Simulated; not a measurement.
# Band edges and screening of 1T-MF₂ layers

How do lattice constant, gap, band edges against the vacuum and out-of-plane screening change with the metal?

Set-up. Plane waves with PAW datasets (the program's set soft_2), PBE with D3(BJ) or D4 dispersion as listed, spin-polarised where a moment is listed. Cell and atoms are relaxed, then single points with 18 Å of vacuum and a dipole correction give the bands along the symmetry path and the vacuum levels; the slope of the dipole p over the fields up to 0.1 V/Å along the normal (atoms held, so electronic screening alone; stronger fields, where run, are left out of the fit) is quoted as p/(ε₀AE), the thickness of a perfect conductor with the same dipole.

The runs side by side:

```tsv
layer	upper / lower face	dispersion	moment (μB a cell)	a (Å)	gap (eV)	ionisation energy (eV)	affinity (eV)	work function (eV)	vacuum step (eV)	outer atoms apart (Å)	equivalent conductor (Å)
1T-NiF2	F / F	D3	2.0	3.08	1.54	7.18	5.64	-	0.00	1.97	2.46
1T-MgF2	F / F	D3	-	3.09	7.50	9.78	2.28	-	0.00	1.89	2.06
1T-ZnF2	F / F	D3	-	3.16	4.56	9.06	4.50	-	0.00	1.97	2.33
1T-MnF2	F / F	D3	5.0	3.32	2.32	5.74	3.42	-	0.00	1.94	2.37
1T-CdF2	F / F	D4	-	3.53	3.88	8.81	4.93	-	0.00	2.01	2.36
1T-CaF2	F / F	D3	-	3.59	7.14	8.85	1.71	-	0.00	1.93	2.10
1T-GeF2	F / F	D3	-	3.60	2.74	6.99	4.25	-	0.00	1.98	2.58
1T-HgF2	F / F	D3	-	3.67	1.86	8.18	6.32	-	0.00	2.03	2.51
1T-SnF2	F / F	D3	-	3.89	2.41	6.13	3.72	-	0.00	1.94	2.69
1T-PbF2	F / F	D3	-	3.97	3.45	6.99	3.54	-	0.00	2.01	2.55
```

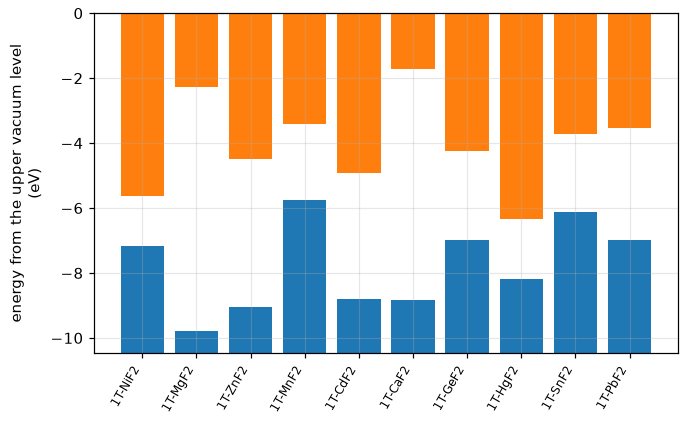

Valence bands (blue) and conduction bands (orange) against the vacuum level above the layer.

What this shows: The rows are sorted by lattice constant, from 3.08 Å (1T-NiF2) to 3.97 Å (1T-PbF2). All of the 10 layers have a gap over 0.05 eV, from 1.54 eV (1T-NiF2) to 7.50 eV (1T-MgF2). The equivalent conductor thickness less the distance between the outer atoms runs from +0.2 to +0.8 Å. The gap shows no steady trend with the lattice constant. Ionisation energies run from 5.74 eV (1T-MnF2) to 9.78 eV (1T-MgF2). 1T-NiF2 and 1T-MnF2 keep a moment.

What the numbers leave out: PBE gaps usually lie under quasiparticle gaps, and spin-orbit coupling and excitons are left out. The layers are built from prototypes, and no phonons were run to test their stability; OH-capped layers and open-shell layers run without spin are not listed. In the rows with elements from Sb on, spin-orbit coupling can change gaps by tenths of an eV. D3 and D4 rows are mixed, which blurs small differences in the lattice constant. Spin-polarised layers come from one ferromagnetic start in the smallest cell, without a Hubbard term, so a missing gap can be the functional's fault. The table is a selection: not every member that was run is listed.

Wall times in the study that this comes from, which may hold more runs than are used here (3 atoms), on shared hosts:

| run | level | formula | k-mesh | cutoff | hardware | runs | wall time |
| --- | --- | --- | --- | --- | --- | --- | --- |
| cell relaxation | PBE-D3(BJ), spin-polarised | NiF2 | 18×18×1 | 420 eV | 2 threads of Intel Xeon at 2.70GHz | 1 | 6 min |
| SCF, bands and DOS | PBE-D3(BJ), spin-polarised | NiF2 | 24×24×1 | 420 eV | 2 threads of Intel Xeon at 2.70GHz | 1 | 35 s |
| SCF and bands | PBE-D3(BJ), spin-polarised | NiF2 | 24×24×1 | 420 eV | 2 threads of Intel Xeon at 2.70GHz | 2 | 40 to 42 s each |
| cell relaxation | PBE-D3(BJ) | MgF2; CaF2; SnF2 | 12×12×1 | 420 eV | 2 threads of AMD EPYC 9R45 (Zen 5) | 3 | 5.6 to 33 s each |
| SCF, bands and DOS | PBE-D3(BJ) | MgF2; CaF2; SnF2 | 18×18×1 | 420 eV | 2 threads of AMD EPYC 9R45 (Zen 5) | 3 | 2.7 to 4.6 s each |
| SCF and bands | PBE-D3(BJ) | MgF2; CaF2; SnF2 | 18×18×1 | 420 eV | 2 threads of AMD EPYC 9R45 (Zen 5) | 6 | 2.8 to 4.6 s each |
| cell relaxation | PBE-D3(BJ) | ZnF2; HgF2 | 12×12×1 to 18×18×1 | 420 eV | 2 threads of Intel Xeon Platinum 8488C (Sapphire Rapids) | 2 | 63 to 68 s each |
| SCF, bands and DOS | PBE-D3(BJ) | ZnF2; HgF2 | 18×18×1 to 24×24×1 | 420 eV | 2 threads of Intel Xeon Platinum 8488C (Sapphire Rapids) | 2 | 8.6 s each |
| SCF and bands | PBE-D3(BJ) | ZnF2; HgF2 | 18×18×1 to 24×24×1 | 420 eV | 2 threads of Intel Xeon Platinum 8488C (Sapphire Rapids) | 4 | 8.9 to 9.3 s each |
| cell relaxation | PBE-D3(BJ), spin-polarised | MnF2 | 12×12×1 | 420 eV | 2 threads of AMD EPYC 7R43 (Zen 3) | 1 | 3 min |
| SCF, bands and DOS | PBE-D3(BJ), spin-polarised | MnF2 | 18×18×1 | 420 eV | 2 threads of AMD EPYC 7R43 (Zen 3) | 2 | 50 to 55 s each |
| SCF and bands | PBE-D3(BJ), spin-polarised | MnF2 | 18×18×1 | 420 eV | 2 threads of AMD EPYC 7R43 (Zen 3) | 4 | 35 to 37 s each |
| cell relaxation | PBE-D4 | CdF2 | 12×12×1 | 420 eV | 2 threads of Arm Neoverse V2 | 1 | 69 s |
| SCF, bands and DOS | PBE-D4 | CdF2 | 18×18×1 | 420 eV | 2 threads of Arm Neoverse V2 | 2 | 23 to 24 s each |
| SCF and bands | PBE-D4 | CdF2 | 18×18×1 | 420 eV | 2 threads of Arm Neoverse V2 | 4 | 15 to 16 s each |
| SCF | LDA | CdF2 | 12×12×1 | 420 eV | 2 threads of Arm Neoverse V2 | 2 | 5.7 s each |
| SCF | PBE | CdF2 | 12×12×1 | 420 eV | 2 threads of Arm Neoverse V2 | 2 | 5.8 to 5.9 s each |
| SCF | r2SCAN | CdF2 | 12×12×1 | 500 eV | 2 threads of Arm Neoverse V2 | 2 | 15 to 16 s each |
| SCF | HSE06 | CdF2 | 12×12×1 | 420 eV | 2 threads of Arm Neoverse V2 | 2 | 3.3 min each |
| cell relaxation | PBE-D3(BJ) | GeF2; PbF2 | 12×12×1 to 18×18×1 | 420 eV | 2 threads of Arm Neoverse V2 | 2 | 71 s to 2.4 min each |
| SCF, bands and DOS | PBE-D3(BJ) | GeF2; PbF2 | 18×18×1 to 24×24×1 | 420 eV | 2 threads of Arm Neoverse V2 | 3 | 14 to 22 s each |
| SCF and bands | PBE-D3(BJ) | GeF2; PbF2 | 18×18×1 to 24×24×1 | 420 eV | 2 threads of Arm Neoverse V2 | 6 | 14 to 15 s each |
| SCF and bands | PBE, spin-orbit | PbF2 | 12×12×1 | 420 eV | 2 threads of Arm Neoverse V2 | 2 | 47 to 48 s each |

[Logs are printed without paths, hosts, clocks, repeated set-up lines and the standing remarks that a program may print on its own settings, such as how far it seeks lower states.]
